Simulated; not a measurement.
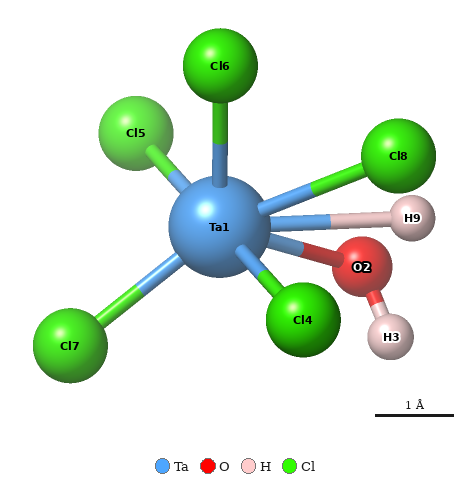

The structure as given in the input (ball-and-stick view, seen at a tilt; atoms are numbered from 1 in the order of the input). Sticks mark near contacts.

## Geometry relaxation of TaH2Cl5O (part 1 of 2)

System: TaH2Cl5O.
Method: RHF/def2-SVP.

The input holds or restrains some coordinates. It belongs to a series of runs on one base structure; here: pulled along the bonds that form and break, towards end A. Figures and captions count atoms from 1; the log counts them from 0 in places.

## Log
```
The last accepted step is kept in [file] (removed where the run ends without a failure and the disk answers)
Engine: dft, aarch64-unknown-linux-gnu
Functional definition: HF
  exchange = exact_x
  correlation = 0
1457 factors; integrals over basis functions are off by at most 3.3e-4 eV
mean field evaluation 1: about -66090.0937 eV, gradient 6.0e1 eV
mean field evaluation 2: about -66090.4113 eV, gradient 6.0e1 eV
mean field evaluation 4: about -66101.0069 eV, gradient 1.0e1 eV
mean field evaluation 8: about -66101.3036 eV, gradient 1.3e0 eV
mean field evaluation 16: about -66077.6365 eV, gradient 5.5e1 eV
mean field -66101.32184603 eV, -2429.1787727565 hartree, gradient 6.5e-5 eV, S^2 0.000000; 1 other end points of the search recorded, 0 dependent functions left out
the calculation of the forces begins
reference -66101.32184603 eV, -2429.1787727565 hartree; 54, 54 occupied and 92, 92 virtual orbitals, 1457 factors
relax step   1: F+E_penalty+E_count = -66101.32184603 eV  Δ(F+E_penalty+E_count) = +0.000e0 eV  max|allowed force component| = 5.662e0 eV/Å  E_restraint = 26.70725442 eV  max|allowed force component, restraints' pulls added| = 2.631e1 eV/Å  Δτ_max = 0.0000 Å  (58 SCF iters, accepted)
  distance Ta 0 - Cl 7 = 2.7700 Å
  distance H 8 - O 1 = 1.3829 Å
  distance Ta 0 - O 1 = 2.3700 Å
  distance H 8 - Cl 7 = 1.7748 Å
these checks for a lower state are left out or cut short: starts, cluster_reference, orbital_swaps, neighbouring_geometries, increment
1457 factors; integrals over basis functions are off by at most 3.6e-4 eV
mean field -66102.54589266 eV, -2429.2237556404 hartree, gradient 2.2e-5 eV, S^2 0.000000; 0 other end points of the search recorded, 0 dependent functions left out
[... from here on the field's lines of each further geometry are left out, up to the last ...]
relax step   2: F+E_penalty+E_count = -66102.54589266 eV  Δ(F+E_penalty+E_count) = -1.224e0 eV  max|allowed force component| = 5.389e0 eV/Å  E_restraint = 12.43341614 eV  max|allowed force component, restraints' pulls added| = 2.109e1 eV/Å  Δτ_max = 0.1949 Å  (47 SCF iters, accepted)
relax step   3: F+E_penalty+E_count = -66104.06222711 eV  Δ(F+E_penalty+E_count) = -1.516e0 eV  max|allowed force component| = 4.229e0 eV/Å  E_restraint = 3.91778529 eV  max|allowed force component, restraints' pulls added| = 1.085e1 eV/Å  Δτ_max = 0.1949 Å  (46 SCF iters, accepted)
relax step   4: F+E_penalty+E_count = -66105.75003396 eV  Δ(F+E_penalty+E_count) = -1.688e0 eV  max|allowed force component| = 3.113e0 eV/Å  E_restraint = 0.51381321 eV  max|allowed force component, restraints' pulls added| = 4.869e0 eV/Å  Δτ_max = 0.1948 Å  (45 SCF iters, accepted)
relax step   5: F+E_penalty+E_count = -66106.94820310 eV  Δ(F+E_penalty+E_count) = -1.198e0 eV  max|allowed force component| = 1.584e0 eV/Å  E_restraint = 0.09594591 eV  max|allowed force component, restraints' pulls added| = 1.471e0 eV/Å  Δτ_max = 0.1949 Å  (44 SCF iters, accepted)
relax step   6: F+E_penalty+E_count = -66107.27788327 eV  Δ(F+E_penalty+E_count) = -3.297e-1 eV  max|allowed force component| = 1.544e0 eV/Å  E_restraint = 0.08909390 eV  max|allowed force component, restraints' pulls added| = 6.351e-1 eV/Å  Δτ_max = 0.2000 Å  (39 SCF iters, accepted)
relax step   7: F+E_penalty+E_count = -66107.42967074 eV  Δ(F+E_penalty+E_count) = -1.518e-1 eV  max|allowed force component| = 1.685e0 eV/Å  E_restraint = 0.10189887 eV  max|allowed force component, restraints' pulls added| = 7.922e-1 eV/Å  Δτ_max = 0.1970 Å  (41 SCF iters, accepted)
relax step   8: F+E_penalty+E_count = -66107.52172638 eV  Δ(F+E_penalty+E_count) = -9.206e-2 eV  max|allowed force component| = 1.555e0 eV/Å  E_restraint = 0.08770336 eV  max|allowed force component, restraints' pulls added| = 4.806e-1 eV/Å  Δτ_max = 0.2000 Å  (40 SCF iters, accepted)
relax step   9: F+E_penalty+E_count = -66107.57073347 eV  Δ(F+E_penalty+E_count) = -4.901e-2 eV  max|allowed force component| = 1.590e0 eV/Å  E_restraint = 0.08197623 eV  max|allowed force component, restraints' pulls added| = 4.512e-1 eV/Å  Δτ_max = 0.2000 Å  (41 SCF iters, accepted)
relax step  10: F+E_penalty+E_count = -66107.60793191 eV  Δ(F+E_penalty+E_count) = -3.720e-2 eV  max|allowed force component| = 1.585e0 eV/Å  E_restraint = 0.07918919 eV  max|allowed force component, restraints' pulls added| = 2.527e-1 eV/Å  Δτ_max = 0.2000 Å  (40 SCF iters, accepted)
the calculation of the forces begins
reference -66107.62777616 eV, -2429.4105114143 hartree; 54, 54 occupied and 92, 92 virtual orbitals, 1457 factors
relax step  11: F+E_penalty+E_count = -66107.62777616 eV  Δ(F+E_penalty+E_count) = -1.984e-2 eV  max|allowed force component| = 1.683e0 eV/Å  E_restraint = 0.08002077 eV  max|allowed force component, restraints' pulls added| = 5.080e-2 eV/Å  Δτ_max = 0.1544 Å  (41 SCF iters, accepted)
  distance Ta 0 - Cl 7 = 3.6741 Å
  distance H 8 - O 1 = 2.2135 Å
  distance Ta 0 - O 1 = 1.9649 Å
  distance H 8 - Cl 7 = 1.3224 Å
1457 factors; integrals over basis functions are off by at most 7.6e-4 eV
mean field evaluation 128: about -66107.6278 eV, gradient 4.8e-5 eV
```

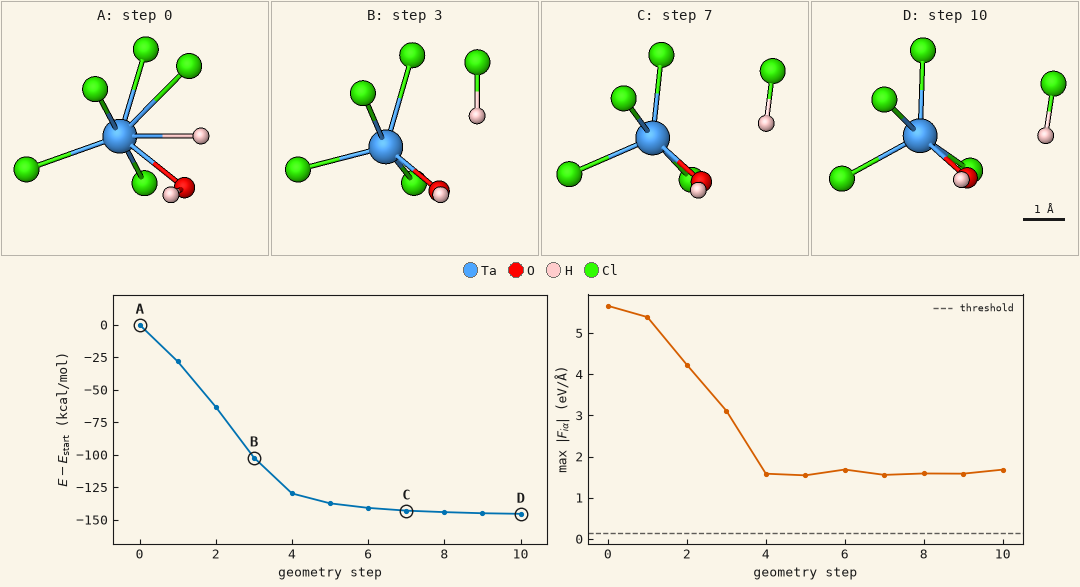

Frames of the restrained relaxation (ball-and-stick view, seen at a tilt) above the curves, on which the letters mark them (the first geometry is step 0 here and step 1 in the log).

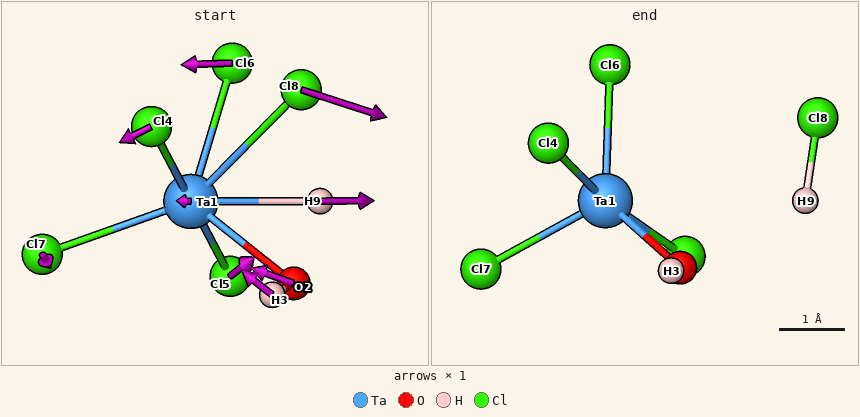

Before (left) and after (right) the restrained relaxation, at one scale (ball-and-stick view, seen at a tilt). The pink arrows give the displacements, at true length. Over 10 geometry steps the energy falls by 145.4 kcal/mol. Largest force component: 5.7 eV/Å at the start, 1.7 eV/Å at the end. The largest move after the best rigid fit is that of Cl8, 1.45 Å. Largest moves by element: Cl 1.45 Å, H 0.91 Å, O 0.73 Å, Ta 0.26 Å. Among the contacts that change: Ta1–Cl8 2.770 → 3.674 Å, Ta1–H9 2.513 → 3.318 Å, Cl8–H9 1.775 → 1.322 Å, Ta1–O2 2.370 → 1.965 Å. New bonds form: Cl8–H9 (1.77 → 1.32 Å). Bonds break: Ta1–Cl8 (2.77 → 3.67 Å). Among the angles that change: O2–Ta1–Cl6 120.0° → 135.1°, Ta1–O2–H3 109.5° → 122.1°, Cl4–Ta1–Cl5 180.0° → 169.7°. (Atoms are counted from 1 in the order of the input.)

```
mean field -66107.62777616 eV, -2429.4105114143 hartree, gradient 1.5e-5 eV, S^2 0.000000; 1 other end points of the search recorded, 0 dependent functions left out
the calculation of the forces begins
reference -66107.62777616 eV, -2429.4105114143 hartree; 54, 54 occupied and 92, 92 virtual orbitals, 1457 factors
Total energy: -66107.62777616 eV, -2429.4105114143 hartree
Atom 0 at    -0.110101    -0.178066     0.083879 Å, force     1.560477    -0.231363     0.262052 eV/Å
Atom 1 at     1.831088    -0.290356     0.366641 Å, force    -1.683101     0.026206    -0.277221 eV/Å
Atom 2 at     2.204813    -0.628106     1.170021 Å, force     0.004993    -0.007445     0.027808 eV/Å
Atom 3 at    -0.270045    -0.659666     2.396806 Å, force     0.002705     0.012019    -0.014150 eV/Å
Atom 4 at     0.378480     0.527539    -2.087218 Å, force     0.011821     0.008064     0.019341 eV/Å
Atom 5 at    -1.704791     1.474735     0.321834 Å, force    -0.005504     0.000451    -0.002551 eV/Å
Atom 6 at    -1.065423    -2.154873    -0.542096 Å, force     0.007931     0.012936    -0.021343 eV/Å
Atom 7 at     1.812318     2.850391     0.878769 Å, force     0.830046    -1.046646    -0.437537 eV/Å
Atom 8 at     2.517561     1.811802     0.463264 Å, force    -0.729367     1.225777     0.443601 eV/Å
Dipole moment:     0.315155    -0.294096     0.101045 e Å
```

## Trajectory as extended XYZ (Å, eV, eV/Å), 11 frames, from step=1 to step=11
```
9
Properties=species:S:1:pos:R:3:forces:R:3 step=1 energy=-66101.32185
Ta    0.0000    0.0000    0.0000    0.0239   2.5106   0.8190
O     2.3700    0.0000    0.0000   -3.0004   1.0241   4.6854
H     2.7071   -0.5308    0.7903   -0.6415   1.0413  -2.4370
Cl    0.0000    0.0000    2.4700   -1.5133  -4.4251  -0.4786
Cl    0.0000    0.0000   -2.4700    0.3077  -0.0411   2.3917
Cl   -1.2350    2.1390    0.0000   -2.0095  -2.9268  -2.2359
Cl   -1.2350   -2.1390    0.0000    1.3572   2.3620   0.0917
Cl    0.8734    2.1650    1.4909    5.6617   1.3843  -1.7195
H     2.1134    1.1192    0.7707   -0.1859  -0.9292  -1.1168
9
Properties=species:S:1:pos:R:3:forces:R:3 step=2 energy=-66102.54589
Ta    0.0162   -0.1059   -0.0782    1.1110   2.4321   1.8339
O     2.2890   -0.0928   -0.0330   -3.2841  -0.6561   2.6834
H     2.7032   -0.5260    0.7715   -1.0221   0.7622  -2.1969
Cl   -0.0119   -0.0385    2.4580   -0.9252  -2.7621  -1.7100
Cl    0.0032   -0.0011   -2.4522    0.2305  -0.1508   1.5774
Cl   -1.2470    2.1052   -0.0192   -0.5620  -3.2534  -1.4652
Cl   -1.2245   -2.1213    0.0004    1.0256   1.5735  -0.1977
Cl    1.0207    2.2798    1.5467    5.3888  -0.2579  -1.7594
H     2.0450    1.2540    0.8578   -1.9624   2.3124   1.2344
9
Properties=species:S:1:pos:R:3:forces:R:3 step=3 energy=-66104.06223
Ta    0.0391   -0.1924   -0.1247    1.8553   2.8895   2.2968
O     2.2056   -0.2060   -0.0784   -3.2702  -1.0034   2.2837
H     2.6878   -0.5198    0.7490   -1.4107   0.6341  -2.3359
Cl   -0.0187   -0.0585    2.4312   -0.5387  -1.9378  -2.0102
Cl    0.0053   -0.0037   -2.4401    0.1699  -0.1867   0.7799
Cl   -1.2436    2.0661   -0.0306    0.2327  -3.2238  -1.0409
Cl   -1.2156   -2.1107   -0.0046    0.5098   0.5293  -0.2687
Cl    1.1374    2.3639    1.5933    4.2291  -0.4352  -1.3639
H     1.9965    1.4147    0.9567   -1.7772   2.7340   1.6592
9
Properties=species:S:1:pos:R:3:forces:R:3 step=4 energy=-66105.75003
Ta    0.0532   -0.2455   -0.1412    1.4385   3.1130   2.2981
O     2.0794   -0.2932   -0.0789   -2.3927  -0.5256   1.5125
H     2.6452   -0.5132    0.7012   -1.2410   0.2634  -1.6174
Cl   -0.0240   -0.0940    2.3667   -0.1810  -1.1685  -1.7334
Cl    0.0095   -0.0103   -2.4295    0.1479  -0.2119   0.0814
Cl   -1.2175    1.9747   -0.0492    0.6482  -2.7676  -0.6413
Cl   -1.2084   -2.1158   -0.0158    0.0346  -0.3178  -0.2792
Cl    1.2683    2.4927    1.6585    2.3357  -0.0530  -0.6155
H     1.9883    1.5580    1.0402   -0.7903   1.6680   0.9947
```

The run behind this (9 atoms in its input) needed 39 s of wall time on 4 threads of Arm Neoverse V2, with a peak memory of 0.47 GiB. The command was `dft run input.yaml --threads 4 --pin off --max-ram 5120MiB --backend cpu --events-out ev --progress --plain --runs-dir out`. The host was shared, and the program was a development build.
